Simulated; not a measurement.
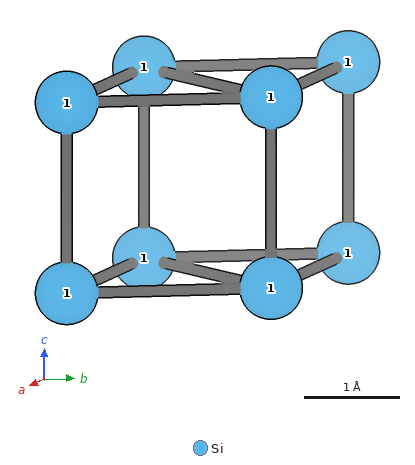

Fig. 1: The starting structure (ball-and-stick view of the cell of the calculation, seen slightly off an axis; atoms are numbered from 1 in the order of the input). An atom can appear more than once, as a periodic image. Near neighbours in the periodic cell (some may lie outside the picture): Si has 8 Si at 2.04 to 2.17 Å.

**Geometry relaxation of Si**

Si (1 atom in the cell), computed with DFT, PBEsol, PAW with the program's default frozen-core files, scalar-relativistic, no spin polarisation.

The structure was built on a prototype by a generator; it need not be a known phase. Its volume is 0.59 times that of the source entry. It belongs to a series of runs on one base structure; here: simple_hexagonal relaxed under pressure, PAW files. Figures and captions count atoms from 1; the log counts them from 0 in places.

**Log**
```
Engine: dft, aarch64-unknown-linux-gnu
Pseudopotentials: kind: paw
Pseudopotential: Si, paw, valence charge 4, recommended cutoff 420 eV (normal), Si.paw
Functional definition: PBEsol
  exchange = pbesol_x
  correlation = pbesol_c
Crystal: 1 atoms, lattice volume = 8.349 Å³
Basis set: ecut = 420 eV, 163 PW (Γ), exchange–correlation on 30×30×30 points (8 copies of the dense FFT grid, shifted against one another)
Bands: 6, of which v1, the nominal top of the filled ones, is band 2 counted from 1 (1 counted from 0)
Symmetry: 24 space group operations
Space group: P6/mmm (ITA 191), of the structure as read, at distance tolerance 2.0e-5 Å
k-points: 400 of 6498
Non-local potential: Si, projectors of the file, l = 0: 2, l = 1: 2, l = 2: 2
PAW form: soft (Blöchl's): semilocal exchange-correlation on the pseudo side does not see the compensation charge
PAW frozen core: Si, regenerated for the run's functional, and the local potential with it (the file was generated under x = pbe(κ = 0.804, μ = 0.2195149727645171), c = pbe(β = 0.06672455060314922))
PAW one-centre angular grid: Si, 110 points (default); XC on 64 Gauss nodes
Initial density: superposition of atomic densities (neutral atoms: chi_scale 0, normalization atom), corrected by the library's trained network
Initial wavefunctions: pseudopotential atomic-orbital guess
Functional: x = pbesol(κ = 0.804, μ = 0.12345679012345678), c = pbesol(β = 0.046)
SCF iter   1: F=—  HF=-618.620776 eV  |F-HF|=—  |Δ(HF+E_count)|=         —  Δρ=1.13e-2  dr2=9.12e-3  ethr=1.77e-3  ⟨swp⟩=6.3  Hψ=24108  notcnv=0
preconditioner: auto → none  [metal: Δε(μ)=0.031 eV  Ē_g=19.667 eV  σ=0.100 eV  W_gap=0.08  n_scr=0 (ndim 8)  ℏωp=25.7 eV  f_vac=0.000  D(μ)=0.35/eV (n_scr^D=0)]
SCF iter   2: F=—  HF=-618.617375 eV  |F-HF|=—  |Δ(HF+E_count)|=   3.40e-3  Δρ=4.00e-3  dr2=9.96e-4  ethr=2.28e-4  ⟨swp⟩=1.1  Hψ=5633  notcnv=0  defer=1
SCF iter   3: F=—  HF=-618.617003 eV  |F-HF|=—  |Δ(HF+E_count)|=   3.72e-4  Δρ=4.85e-4  dr2=6.48e-6  ethr=2.49e-5  ⟨swp⟩=1.9  Hψ=2963  notcnv=0  defer=1
SCF iter   4: F=—  HF=-618.617009 eV  |F-HF|=—  |Δ(HF+E_count)|=   5.45e-6  Δρ=3.77e-5  dr2=3.48e-8  ethr=1.62e-7  ⟨swp⟩=2.1  Hψ=3111  notcnv=0  defer=1
iter 5 did not close the SCF: its close was put off for the readings that it lacked (scf_convergence_deferred on its scf_iter line)
SCF iter   5: F=-618.617009 eV  HF=-618.617009 eV  |F-HF|=1.14e-10  |Δ(HF+E_count)|=   5.51e-8  Δρ=2.22e-6  dr2=1.97e-10  ethr=8.71e-10  ⟨swp⟩=1.8  Hψ=2925  notcnv=0  defer=1
SCF iter   6: F=-618.617009 eV  HF=-618.617009 eV  |F-HF|=6.82e-13  |Δ(HF+E_count)|=  1.18e-10  Δρ=8.02e-8  dr2=1.84e-13  ethr=4.94e-12  ⟨swp⟩=1.6  Hψ=8270  notcnv=0
SCF 1 converged in 6 iterations: F = -618.617009 eV  dr2 = 1.84e-13
  greatest PAW one-centre occupation: 0.736 electrons in one spin orbital (limit 2), on the Si atom at site 0 (counted from 0), in its partial waves of l = 0
relax step   1: F+E_penalty+E_count = -618.61700865 eV  Δ(F+E_penalty+E_count) = +0.000e0 eV  max|allowed force component| = 0.000e0 eV/Å  Δτ_max = 0.0000 Å  P = +216.013 GPa  Ω = 8.349 Å³  (6 SCF iters, dr2 threshold 1.00e-7 eV, accepted)
Crystal: 1 atoms, lattice volume = 9.024 Å³
Basis set: ecut = 420 eV, 199 PW (Γ), exchange–correlation on 30×30×30 points (8 copies of the dense FFT grid, shifted against one another)
Initial density: handed on by an earlier stage of this run
Initial wavefunctions: those handed on with the density
iter 1 solved again at ethr=1.42e-4 eV; its pass at ethr=3.10e-3 eV (dr2=5.66e-3 eV) is discarded
SCF iter   1: F=—  HF=-619.420798 eV  |F-HF|=—  |Δ(HF+E_count)|=         —  Δρ=8.82e-3  dr2=5.57e-3  ethr=1.42e-4  ⟨swp⟩=1.0  Hψ=26025  notcnv=0
preconditioner: auto → none  [metal: Δε(μ)=0.057 eV  Ē_g=18.744 eV  σ=0.100 eV  W_gap=0.14  n_scr=0 (ndim 8)  ℏωp=24.7 eV  f_vac=0.000  D(μ)=0.32/eV (n_scr^D=0)]
SCF iter   2: F=—  HF=-619.417661 eV  |F-HF|=—  |Δ(HF+E_count)|=   3.14e-3  Δρ=3.10e-3  dr2=5.87e-4  ethr=1.39e-4  ⟨swp⟩=1.1  Hψ=2432  notcnv=0
SCF iter   3: F=—  HF=-619.417145 eV  |F-HF|=—  |Δ(HF+E_count)|=   5.15e-4  Δρ=3.00e-4  dr2=3.84e-6  ethr=1.47e-5  ⟨swp⟩=2.0  Hψ=3187  notcnv=0
SCF iter   4: F=—  HF=-619.417166 eV  |F-HF|=—  |Δ(HF+E_count)|=   2.03e-5  Δρ=1.84e-5  dr2=1.06e-8  ethr=2.50e-9  ⟨swp⟩=4.2  Hψ=14852  notcnv=0
SCF iter   5: F=-619.417166 eV  HF=-619.417166 eV  |F-HF|=4.45e-11  |Δ(HF+E_count)|=   3.79e-8  Δρ=2.79e-6  dr2=3.01e-10  ethr=2.65e-10  ⟨swp⟩=1.9  Hψ=7344  notcnv=0
SCF 2 converged in 5 iterations: F = -619.417166 eV  dr2 = 3.01e-10
  greatest PAW one-centre occupation: 0.715 electrons in one spin orbital (limit 2), on the Si atom at site 0 (counted from 0), in its partial waves of l = 0
relax step   2: F+E_penalty+E_count = -619.41716562 eV  Δ(F+E_penalty+E_count) = -8.002e-1 eV  max|allowed force component| = 0.000e0 eV/Å  Δτ_max = 0.0000 Å  P = +158.815 GPa  Ω = 9.024 Å³  energy of the carried Pulay correction = -3.858e-4 eV  (5 SCF iters, dr2 threshold 1.00e-7 eV, accepted)
Crystal: 1 atoms, lattice volume = 9.002 Å³
iter 1 solved again at ethr=3.16e-6 eV; its pass at ethr=3.10e-3 eV (dr2=1.27e-4 eV) is discarded
SCF iter   1: F=—  HF=-619.396472 eV  |F-HF|=—  |Δ(HF+E_count)|=         —  Δρ=1.25e-3  dr2=1.27e-4  ethr=3.16e-6  ⟨swp⟩=1.0  Hψ=23394  notcnv=0
preconditioner: auto → none  [metal: Δε(μ)=0.041 eV  Ē_g=18.781 eV  σ=0.100 eV  W_gap=0.10  n_scr=0 (ndim 8)  ℏωp=24.8 eV  f_vac=0.000  D(μ)=0.32/eV (n_scr^D=0)]
SCF iter   2: F=—  HF=-619.396421 eV  |F-HF|=—  |Δ(HF+E_count)|=   5.05e-5  Δρ=3.75e-4  dr2=1.09e-5  ethr=3.16e-6  ⟨swp⟩=1.0  Hψ=2400  notcnv=0
SCF iter   3: F=—  HF=-619.396438 eV  |F-HF|=—  |Δ(HF+E_count)|=   1.72e-5  Δρ=1.81e-5  dr2=1.07e-8  ethr=2.50e-9  ⟨swp⟩=4.2  Hψ=13670  notcnv=0
SCF iter   4: F=-619.396438 eV  HF=-619.396438 eV  |F-HF|=4.06e-11  |Δ(HF+E_count)|=   9.63e-9  Δρ=1.38e-6  dr2=7.31e-11  ethr=2.67e-10  ⟨swp⟩=1.8  Hψ=7259  notcnv=0
SCF 3 converged in 4 iterations: F = -619.396438 eV  dr2 = 7.31e-11
  greatest PAW one-centre occupation: 0.716 electrons in one spin orbital (limit 2), on the Si atom at site 0 (counted from 0), in its partial waves of l = 0
relax step   3: F+E_penalty+E_count = -619.39643838 eV  Δ(F+E_penalty+E_count) = +2.073e-2 eV  max|allowed force component| = 0.000e0 eV/Å  Δτ_max = 0.0000 Å  P = +160.478 GPa  Ω = 9.002 Å³  energy of the carried Pulay correction = -3.766e-4 eV  (4 SCF iters, dr2 threshold 1.00e-7 eV, accepted)
Crystal: 1 atoms, lattice volume = 9.011 Å³
iter 1 solved again at ethr=1.31e-6 eV; its pass at ethr=3.10e-3 eV (dr2=5.22e-5 eV) is discarded
SCF iter   1: F=—  HF=-619.405362 eV  |F-HF|=—  |Δ(HF+E_count)|=         —  Δρ=7.93e-4  dr2=5.22e-5  ethr=1.31e-6  ⟨swp⟩=1.0  Hψ=23280  notcnv=0
preconditioner: auto → none  [metal: Δε(μ)=0.036 eV  Ē_g=18.771 eV  σ=0.100 eV  W_gap=0.09  n_scr=0 (ndim 8)  ℏωp=24.7 eV  f_vac=0.000  D(μ)=0.32/eV (n_scr^D=0)]
SCF iter   2: F=—  HF=-619.405360 eV  |F-HF|=—  |Δ(HF+E_count)|=   1.34e-6  Δρ=2.38e-4  dr2=4.59e-6  ethr=1.31e-6  ⟨swp⟩=1.0  Hψ=2400  notcnv=0
SCF iter   3: F=-619.405359 eV  HF=-619.405359 eV  |F-HF|=2.55e-10  |Δ(HF+E_count)|=   1.86e-6  Δρ=8.54e-6  dr2=2.70e-9  ethr=2.50e-9  ⟨swp⟩=3.6  Hψ=10815  notcnv=0
SCF 4 converged in 3 iterations: F = -619.405359 eV  dr2 = 2.70e-9
relax step   4: F+E_penalty+E_count = -619.40535850 eV  Δ(F+E_penalty+E_count) = -8.920e-3 eV  max|allowed force component| = 0.000e0 eV/Å  Δτ_max = 0.0000 Å  P = +159.920 GPa  Ω = 9.011 Å³  energy of the carried Pulay correction = -3.839e-4 eV  (3 SCF iters, dr2 threshold 1.00e-7 eV, accepted)
Crystal: 1 atoms, lattice volume = 9.010 Å³
iter 1 solved again at ethr=1.23e-9 eV; its pass at ethr=3.10e-3 eV (dr2=4.92e-8 eV) is discarded
SCF iter   1: F=—  HF=-619.404215 eV  |F-HF|=—  |Δ(HF+E_count)|=         —  Δρ=2.46e-5  dr2=4.96e-8  ethr=1.23e-9  ⟨swp⟩=1.0  Hψ=23290  notcnv=0
preconditioner: auto → none  [metal: Δε(μ)=0.036 eV  Ē_g=18.772 eV  σ=0.100 eV  W_gap=0.09  n_scr=0 (ndim 8)  ℏωp=24.7 eV  f_vac=0.000  D(μ)=0.32/eV (n_scr^D=0)]
SCF iter   2: F=-619.404234 eV  HF=-619.404234 eV  |F-HF|=7.46e-10  |Δ(HF+E_count)|=   1.88e-5  Δρ=4.91e-6  dr2=1.51e-9  ethr=6.40e-10  ⟨swp⟩=2.1  Hψ=7698  notcnv=0
SCF 5 converged in 2 iterations: F = -619.404234 eV  dr2 = 1.51e-9
relax step   5: F+E_penalty+E_count = -619.40423388 eV  Δ(F+E_penalty+E_count) = +1.125e-3 eV  max|allowed force component| = 0.000e0 eV/Å  Δτ_max = 0.0000 Å  P = +159.999 GPa  Ω = 9.010 Å³  energy of the carried Pulay correction = -3.832e-4 eV  (2 SCF iters, dr2 threshold 2.56e-8 eV, accepted)
Initial wavefunctions: pseudopotential atomic-orbital guess (no wavefunctions were taken with the density)
iter 1 solved again at ethr=1.70e-8 eV; its pass at ethr=3.10e-3 eV (dr2=6.79e-7 eV) is discarded
SCF iter   1: F=—  HF=-619.404907 eV  |F-HF|=—  |Δ(HF+E_count)|=         —  Δρ=1.26e-4  dr2=1.20e-7  ethr=1.70e-8  ⟨swp⟩=3.2  Hψ=30891  notcnv=0
SCF iter   2: F=—  HF=-619.404925 eV  |F-HF|=—  |Δ(HF+E_count)|=   1.85e-5  Δρ=6.32e-5  dr2=2.96e-8  ethr=3.01e-9  ⟨swp⟩=1.9  Hψ=3037  notcnv=0
SCF iter   3: F=—  HF=-619.404926 eV  |F-HF|=—  |Δ(HF+E_count)|=   8.04e-8  Δρ=3.84e-6  dr2=8.45e-10  ethr=7.40e-10  ⟨swp⟩=1.0  Hψ=2400  notcnv=0
SCF iter   4: F=—  HF=-619.404926 eV  |F-HF|=—  |Δ(HF+E_count)|=  2.12e-10  Δρ=1.12e-6  dr2=7.53e-11  ethr=2.11e-11  ⟨swp⟩=1.1  Hψ=2458  notcnv=0
SCF iter   5: F=-619.404926 eV  HF=-619.404926 eV  |F-HF|=3.41e-13  |Δ(HF+E_count)|=  2.66e-11  Δρ=4.04e-8  dr2=4.72e-14  ethr=1.00e-12  ⟨swp⟩=5.3  Hψ=8231  notcnv=0
SCF 6 converged in 5 iterations: F = -619.404926 eV  dr2 = 4.72e-14
relax step   6: F+E_penalty+E_count = -619.40492555 eV  Δ(F+E_penalty+E_count) = -6.917e-4 eV  max|allowed force component| = 0.000e0 eV/Å  Δτ_max = 0.0000 Å  P = +160.128 GPa  Ω = 9.010 Å³  stress off target by 2.05e-1 GPa  SCF on the basis re-selected at this cell (its energy is not comparable with the rows above)  (5 SCF iters)
basis re-selected at this cell: Δ(F+E_penalty+E_count) = -6.917e-4 eV, ΔP = +0.129 GPa vs the last step (what re-selecting the basis moved, of the pressure what is left beyond the Pulay correction that the steps carried, after the strain that the cell walked since its last selection, with what the two solves' SCF thresholds leave and, on support functions, any second-order correction that the steps lacked; it is no measure of the basis error at this ecutwfc). This SCF's stress stands 2.05e-1 GPa from its target on what of the cell is left free (relax.cell.stress_tol is 8.00e-2 GPa) and its largest allowed force component is 0.00e0 eV/Å (relax.f_tol is 5.00e-3 eV/Å): not within both, so this SCF does not close the relaxation
iter 1 solved again at ethr=9.99e-10 eV; its pass at ethr=3.10e-3 eV (dr2=4.00e-8 eV) is discarded
SCF iter   1: F=—  HF=-619.406688 eV  |F-HF|=—  |Δ(HF+E_count)|=         —  Δρ=2.43e-5  dr2=4.03e-8  ethr=9.99e-10  ⟨swp⟩=1.1  Hψ=23361  notcnv=0
preconditioner: auto → none  [metal: Δε(μ)=0.036 eV  Ē_g=18.770 eV  σ=0.100 eV  W_gap=0.09  n_scr=0 (ndim 8)  ℏωp=24.7 eV  f_vac=0.000  D(μ)=0.32/eV (n_scr^D=0)]
SCF iter   2: F=-619.406706 eV  HF=-619.406706 eV  |F-HF|=2.59e-9  |Δ(HF+E_count)|=   1.83e-5  Δρ=5.65e-6  dr2=1.62e-9  ethr=9.99e-10  ⟨swp⟩=4.8  Hψ=12023  notcnv=0
SCF 7 converged in 2 iterations: F = -619.406706 eV  dr2 = 1.62e-9
relax step   7: F+E_penalty+E_count = -619.40670594 eV  Δ(F+E_penalty+E_count) = -1.780e-3 eV  max|allowed force component| = 0.000e0 eV/Å  Δτ_max = 0.0000 Å  P = +159.999 GPa  Ω = 9.011 Å³  energy of the carried Pulay correction = -9.991e-7 eV  (2 SCF iters, dr2 threshold 1.00e-7 eV, accepted)
iter 1 solved again at ethr=1.16e-8 eV; its pass at ethr=3.10e-3 eV (dr2=4.66e-7 eV) is discarded
SCF iter   1: F=—  HF=-619.406688 eV  |F-HF|=—  |Δ(HF+E_count)|=         —  Δρ=8.60e-6  dr2=4.27e-9  ethr=1.16e-8  ⟨swp⟩=3.2  Hψ=31011  notcnv=0
SCF iter   2: F=—  HF=-619.406706 eV  |F-HF|=—  |Δ(HF+E_count)|=   1.83e-5  Δρ=2.44e-6  dr2=2.93e-10  ethr=1.07e-10  ⟨swp⟩=2.0  Hψ=3264  notcnv=0
SCF iter   3: F=—  HF=-619.406706 eV  |F-HF|=—  |Δ(HF+E_count)|=  3.93e-10  Δρ=9.74e-7  dr2=3.66e-11  ethr=1.00e-12  ⟨swp⟩=6.3  Hψ=11785  notcnv=0
SCF iter   4: F=-619.406706 eV  HF=-619.406706 eV  |F-HF|=1.14e-13  |Δ(HF+E_count)|=  7.31e-11  Δρ=1.53e-7  dr2=1.72e-12  ethr=1.00e-12  ⟨swp⟩=5.0  Hψ=6993  notcnv=0
SCF 8 converged in 4 iterations: F = -619.406706 eV  dr2 = 1.72e-12
relax step   8: F+E_penalty+E_count = -619.40670609 eV  Δ(F+E_penalty+E_count) = -1.454e-7 eV  max|allowed force component| = 0.000e0 eV/Å  Δτ_max = 0.0000 Å  P = +159.998 GPa  Ω = 9.011 Å³  stress off target by 1.99e-3 GPa  SCF on the basis re-selected at this cell (its energy is not comparable with the rows above)  (4 SCF iters)
```

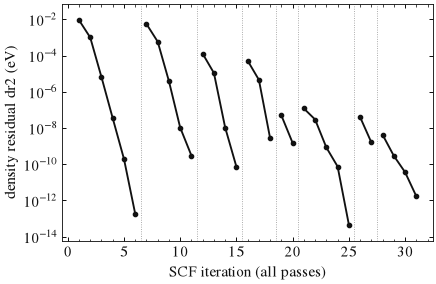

Fig. 2: Convergence of the self-consistent field: density residual dr2 against the SCF iteration. The dotted lines part the SCF passes of the relaxation: geometry steps, rejected trials and re-solves on a re-selected basis. The 8 passes take 2 to 6 iterations each, 31 in all.

```
basis re-selected at this cell: Δ(F+E_penalty+E_count) = -1.454e-7 eV, ΔP = -0.001 GPa vs the last step (what re-selecting the basis moved, of the pressure what is left beyond the Pulay correction that the steps carried, after the strain that the cell walked since its last selection, with what the two solves' SCF thresholds leave and, on support functions, any second-order correction that the steps lacked; it is no measure of the basis error at this ecutwfc). This SCF's stress stands 1.99e-3 GPa from its target on what of the cell is left free (relax.cell.stress_tol is 8.00e-2 GPa) and its largest allowed force component is 0.00e0 eV/Å (relax.f_tol is 5.00e-3 eV/Å): within both
SCF converged after 4 iterations
Free energy (F): -619.406706 eV
Harris-Foulkes:  -619.406706 eV  (|F-HF|=1.14e-13)
Internal energy: -619.395926 eV  (E = F + TS)
E sigma→0 (E₀):  -619.401316 eV
Entropy (-TS):   -0.010780 eV (-10.780 meV/atom)
Fermi energy:    18.078907 eV
--- Per-component energies (eV) ---
  E_band       = 42.093599
  E_kinetic    = 55.247675
  E_local      = 14.126126  (includes V_loc(G=0)·N_el)
  E_nonlocal   = 29.765739
  E_hartree    = 0.485185
  E_xc         = -61.087071
  E_vxc        = -54.977484  (∫ρ·V_xc dr)
  E_paw        = -499.680359  (= ΣΔE_a)
  E_vpaw       = -3.038834  (= ΣTr[D̂ρ^β])
  E_aug_tail   = 0.000007  (compensation charges beyond the density's cutoff)
  E_ewald      = -158.284789
  E_core_change = 0.031561  (= ΣΔE_core)
  E_smearing   = -0.010780  (= −TS)
  E_closure    = 0.000000  (closes the sum)
  Σ components = -619.406706   (vs F -619.406706, Δ=0.00e0)
--- Forces (eV/Å), atoms counted from 1 ---
  atom   1  Si     0.00000000     0.00000000     0.00000000
  max |Σ_I F_I| component: 5.14e-34 eV/Å
--- Stress (GPa, compression-positive) ---
      159.998006      -0.000000       0.000000
        0.000000     159.998006       0.000000
        0.000000       0.000000     159.999099
  P = ⅓ Tr σ = 159.9984 GPa (1599.984 kbar)
--- Band table (eV; the first three rows and the last of 400) ---
  k-point 0: bands = ["-1.0746", "25.5948", "29.0829", "32.9488", "32.9488", "35.7899"]
  k-point 1: bands = ["-0.9768", "24.1453", "30.5340", "33.0270", "33.0270", "35.8454"]
  k-point 2: bands = ["-0.6836", "21.7522", "32.9245", "33.2604", "33.2604", "36.0134"]
  k-point 399: bands = ["15.9263", "17.2040", "17.2357", "19.9719", "21.0324", "25.4708"]
--- Relaxed structure (6 steps of the walk, 6 accepted, 2 SCFs on fresh bases) ---
  F+E_penalty+E_count = -619.40670609 eV   max|allowed force component| = 0.000e0 eV/Å   (the final SCF, on the basis selected at the relaxed cell)
  cell:  # Å, volume = 9.0113 Å³
    - [2.209303558490332, 0.0, 0.0]
    - [-1.104651779245166, 1.9133130063239872, 0.0]
    - [0.0, 0.0, 2.1317943255721916]
  atoms:
    - { symbol: Si, position: [0.0, 0.0, 0.0] }
```

**Trajectory as extended XYZ (Å, eV, eV/Å), 8 frames, from step=1 to step=8**
```
1
Lattice="2.1726 0.0000 0.0000 -1.0863 1.8816 0.0000 0.0000 0.0000 2.0423" Properties=species:S:1:pos:R:3:forces:R:3 step=1 energy=-618.61701 pressure_GPa=216.01
Si    0.0000    0.0000    0.0000    0.0000   0.0000   0.0000
1
Lattice="2.2046 0.0000 0.0000 -1.1023 1.9093 0.0000 0.0000 0.0000 2.1438" Properties=species:S:1:pos:R:3:forces:R:3 step=2 energy=-619.41717 pressure_GPa=158.81
Si    0.0000    0.0000    0.0000    0.0000   0.0000   0.0000
1
Lattice="2.2065 0.0000 0.0000 -1.1032 1.9109 0.0000 0.0000 0.0000 2.1350" Properties=species:S:1:pos:R:3:forces:R:3 step=3 energy=-619.39644 pressure_GPa=160.48
Si    0.0000    0.0000    0.0000    0.0000   0.0000   0.0000
1
Lattice="2.2094 0.0000 0.0000 -1.1047 1.9134 0.0000 0.0000 0.0000 2.1315" Properties=species:S:1:pos:R:3:forces:R:3 step=4 energy=-619.40536 pressure_GPa=159.92
Si    0.0000    0.0000    0.0000    0.0000   0.0000   0.0000
1
Lattice="2.2092 0.0000 0.0000 -1.1046 1.9132 0.0000 0.0000 0.0000 2.1315" Properties=species:S:1:pos:R:3:forces:R:3 step=5 energy=-619.40423 pressure_GPa=160.00
Si    0.0000    0.0000    0.0000    0.0000   0.0000   0.0000
1
Lattice="2.2092 0.0000 0.0000 -1.1046 1.9132 0.0000 0.0000 0.0000 2.1315" Properties=species:S:1:pos:R:3:forces:R:3 step=6 energy=-619.40493 pressure_GPa=160.13
Si    0.0000    0.0000    0.0000    0.0000   0.0000   0.0000
1
Lattice="2.2093 0.0000 0.0000 -1.1047 1.9133 0.0000 0.0000 0.0000 2.1318" Properties=species:S:1:pos:R:3:forces:R:3 step=7 energy=-619.40671 pressure_GPa=160.00
Si    0.0000    0.0000    0.0000    0.0000   0.0000   0.0000
1
Lattice="2.2093 0.0000 0.0000 -1.1047 1.9133 0.0000 0.0000 0.0000 2.1318" Properties=species:S:1:pos:R:3:forces:R:3 step=8 energy=-619.40671 pressure_GPa=160.00
Si    0.0000    0.0000    0.0000    0.0000   0.0000   0.0000
```

The run was set up as follows.

**Input**
```yaml
crystal:
  lattice:
    - [2.1726278638, 0.0, 0.0]
    - [-1.0863139319, 1.881550923, 0.0]
    - [0.0, 0.0, 2.0422701919]
  atoms:
    - { symbol: Si, position: [0.0, 0.0, 0.0] }
kpoints:
  mp_grid: { grid: [19, 19, 18] }
scf:
  occupations: { method: fermi_dirac, width: 0.1 }
hamiltonian:
  xc: pbesol
  pseudopotentials: { kind: paw }
output:
  forces: true
  stress: true
  eigenvalues: true
relax:
  f_tol: 0.005
  max_steps: 40
  cell: { p_target: 160.0, stress_tol: 0.08 }
```

Launch command:
```bash
dft run input.yaml --threads 1 --pin off --max-ram 3584MiB --backend cpu --events-out ev --progress --plain --runs-dir out
```

**Results in brief**

```tsv
quantity	value
outcome	converged
space group (tolerance 0.01 Å)	P6/mmm (191)
electrons treated	4
free energy	−619.4067 eV
Fermi energy	18.079 eV
pressure	160.00 GPa
final volume	9.01 Å³
largest force (length of the vector) at the end	under 0.001 eV/Å
final cell	a = 2.209 Å, b = 2.209 Å, c = 2.132 Å, α = 90.00°, β = 90.00°, γ = 120.00°
hardware	1 thread of Arm Neoverse V2, 24 GiB of memory available, shared host
wall time	17 s
peak memory	0.29 GiB
```

**Remarks**

The cell was relaxed to the target pressure of the input; what is minimised is then the enthalpy E + pV.
